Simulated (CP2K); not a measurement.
**AM1 run of CBrClF2 (SMILES FC(F)(Cl)Br)**

What is the energy change on altering one bond length of CBrClF2 at AM1? 

Program for the calculation: CP2K 2026.2.

9 further runs of the same task are left out: 6 that didn't finish, 3 set aside as unsound or not needed.

## (1) Starting point

The species is CBrClF2 (5 atoms), meant as a singlet with charge 0. As SMILES, `FC(F)(Cl)Br`. Geometry: relaxed at PBE0-D4/def2-TZVP.

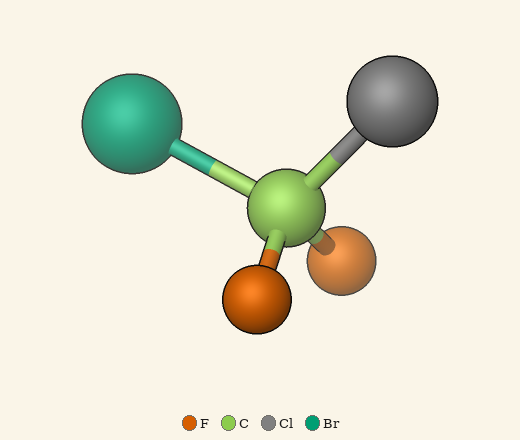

The structure, seen from a chosen angle (fluorine orange, carbon green, chlorine grey, bromine teal).

## (2) A single-point energy at AM1

The input, job.inp:

```
&FORCE_EVAL
  METHOD QS
  &DFT
    &QS
      METHOD AM1
      EPS_DEFAULT 1.0E-10
      &SE
        &COULOMB
          CUTOFF [angstrom] 50
          RC_RANGE [angstrom] 0
        &END
        &EXCHANGE
          CUTOFF [angstrom] 50
          RC_RANGE [angstrom] 0
        &END
      &END
    &END
    &POISSON
      PERIODIC NONE
      POISSON_SOLVER ANALYTIC
    &END
    &SCF
      SCF_GUESS ATOMIC
      EPS_SCF 1.0E-06
      MAX_SCF 100
      ADDED_MOS 4
      &DIAGONALIZATION
        ALGORITHM STANDARD
      &END
      &MIXING
        METHOD DIRECT_P_MIXING
        ALPHA 0.4
      &END
    &END
    &PRINT
      &MOMENTS
        PERIODIC F
        REFERENCE COM
        MAX_MOMENT 1
      &END
      &MO ON
        ENERGIES T
        OCCUPATION_NUMBERS T
        NDIGITS 6
        &EACH
          QS_SCF 0
        &END
        ADD_LAST NUMERIC
      &END
      &HIRSHFELD OFF
      &END
    &END
  &END
  &SUBSYS
    &CELL
      ABC 11.9 12.6 12.3
      PERIODIC NONE
    &END
    &COORD
      F     -1.109500     0.024800     0.813100
      C     -0.019800    -0.087100     0.067100
      F      0.823600    -0.897500     0.690400
      Cl    -0.444800    -0.770600    -1.492300
      Br     0.800400     1.656800    -0.119700
    &END
    &TOPOLOGY
      &CENTER_COORDINATES
      &END
    &END
  &END
&END

&GLOBAL
  PROJECT job
  RUN_TYPE ENERGY
  PRINT_LEVEL MEDIUM
&END
```

Launch:

```console
$ OMP_NUM_THREADS=1 cp2k.psmp job.inp > job.out
```

What it wrote:

```text
CP2K| version string:                                       CP2K version 2026.2
[...]
 GLOBAL| Method name                                                        CP2K
[...]
 GLOBAL| Run type                                                         ENERGY
[...]
                             - Atoms:                                          5
[...]
                             - Spherical basis functions:                     20
[...]
 Number of electrons:                                                         32
[...]
     1 P_Mix/Diag. 0.40E+00    0.0     0.53684836       -63.0159740504 -6.30E+01
[...]
    18 DIIS/Diag.  0.87E-07    0.0     0.00000014       -67.0607370538 -1.61E-12
  *** SCF run converged in    18 steps ***
  Core-core repulsion energy [eV]:                           2443.22650916382463
  Core Hamiltonian energy [eV]:                             -3028.60602589932478
  Two-electron integral energy [eV]:                        -2478.87188187895708
  Electronic energy [eV]:                                   -4268.04196683880309
  Total energy [eV]:                                        -1824.81545767497869
  Atomic reference energy [eV]:                              1821.37506825248897
  Heat of formation [kcal/mol]:                               -79.33727112356237
[...]
 SE_DIPOLE| Moment [Debye]         -0.15153813      -0.34636687       0.21311641
 SE_DIPOLE| Derivative [a.u.]       0.00000000       0.00000000       0.00000000
 ENERGY| Total FORCE_EVAL ( QS ) energy [hartree]            -67.060737053816126
[...]
```

Wall time 0.26 s (1 thread of Arm Neoverse V1, shared host).

## (3) The distorted shape

The input, job.inp:

```
&global
  project job
  run_type ENERGY
  print_level MEDIUM
&end global

&force_eval
  method QUICKSTEP
  &dft
    charge 0
    multiplicity 1
    &qs
      method AM1
      eps_default 1.0E-10
      &se
        &coulomb
          cutoff [angstrom] 50
          rc_range [angstrom] 0
        &end coulomb
        &exchange
          cutoff [angstrom] 50
          rc_range [angstrom] 0
        &end exchange
      &end se
    &end qs
    ! no periodic images
    &poisson
      periodic NONE
      poisson_solver ANALYTIC
    &end poisson
    &scf
      scf_guess ATOMIC
      eps_scf 1.0E-06
      max_scf 100
      added_mos 4
      &diagonalization
        algorithm STANDARD
      &end diagonalization
      &mixing
        method DIRECT_P_MIXING
        alpha 0.4
      &end mixing
    &end scf
    &print
      &moments
        periodic F
        reference COM
        max_moment 1
      &end moments
      &mo ON
        energies T
        occupation_numbers T
        ndigits 6
        &each
          qs_scf 0
        &end each
        add_last NUMERIC
      &end mo
      &hirshfeld OFF
      &end hirshfeld
    &end print
  &end dft
  &subsys
    &cell
      abc [angstrom] 12.3 12.6 12.5
      periodic NONE
    &end cell
    &coord
      F     -1.436393     0.058368     1.036888
      C     -0.019800    -0.087100     0.067100
      F      0.823600    -0.897500     0.690400
      Cl    -0.444800    -0.770600    -1.492300
      Br     0.800400     1.656800    -0.119700
    &end coord
    &topology
      &center_coordinates
      &end center_coordinates
    &end topology
  &end subsys
&end force_eval
```

Launch:

```console
$ OMP_NUM_THREADS=1 cp2k.psmp -i job.inp -o job.out
```

What it wrote:

```text
CP2K| version string:                                       CP2K version 2026.2
[...]
 GLOBAL| Method name                                                        CP2K
[...]
 GLOBAL| Run type                                                         ENERGY
[...]
                             - Atoms:                                          5
[...]
                             - Spherical basis functions:                     20
[...]
 Number of electrons:                                                         32
[...]
     1 P_Mix/Diag. 0.40E+00    0.0     0.61030383       -63.2802318161 -6.33E+01
[...]
    19 DIIS/Diag.  0.15E-06    0.0     0.00000026       -66.9964031953 -1.55E-12
  *** SCF run converged in    19 steps ***
  Core-core repulsion energy [eV]:                           2309.76359185654383
  Core Hamiltonian energy [eV]:                             -3019.42342713144899
  Two-electron integral energy [eV]:                        -2226.81001816292383
  Electronic energy [eV]:                                   -4132.82843621291067
  Total energy [eV]:                                        -1823.06484435636708
  Atomic reference energy [eV]:                              1821.37506825248897
  Heat of formation [kcal/mol]:                               -38.96716575604320
[...]
 SE_DIPOLE| Moment [Debye]         -1.08599597      -0.33921064       0.95108576
 SE_DIPOLE| Derivative [a.u.]       0.00000000       0.00000000       0.00000000
 ENERGY| Total FORCE_EVAL ( QS ) energy [hartree]            -66.996403195316319
[...]
```

Wall time 0.26 s (1 thread of Arm Neoverse V1, shared host).

## (4) Outcome

Level: AM1.

| quantity | value |
| --- | --- |
| first shape: total energy | -67.06074 Eh |
| first shape: dipole moment | 0.43 D |
| first shape: HOMO energy | -11.94 eV |
| first shape: LUMO energy | -1.44 eV |
| first shape: HOMO–LUMO gap | 10.50 eV |
| first shape: heat of formation | -79.3 kcal/mol |
| distorted shape: total energy | -66.99640 Eh |
| distorted shape: dipole moment | 1.48 D |
| distorted shape: HOMO energy | -12.11 eV |
| distorted shape: LUMO energy | -1.66 eV |
| distorted shape: HOMO–LUMO gap | 10.45 eV |
| distorted shape: heat of formation | -39.0 kcal/mol |
| energy change with the F1–C2 bond stretched from 1.325 to 1.723 Å | 1.751 eV |

In words: With the F1–C2 bond stretched from 1.325 to 1.723 Å the energy rises by 1.75 eV (169 kJ/mol). The first shape isn't relaxed at this level, so the change isn't measured from a minimum.
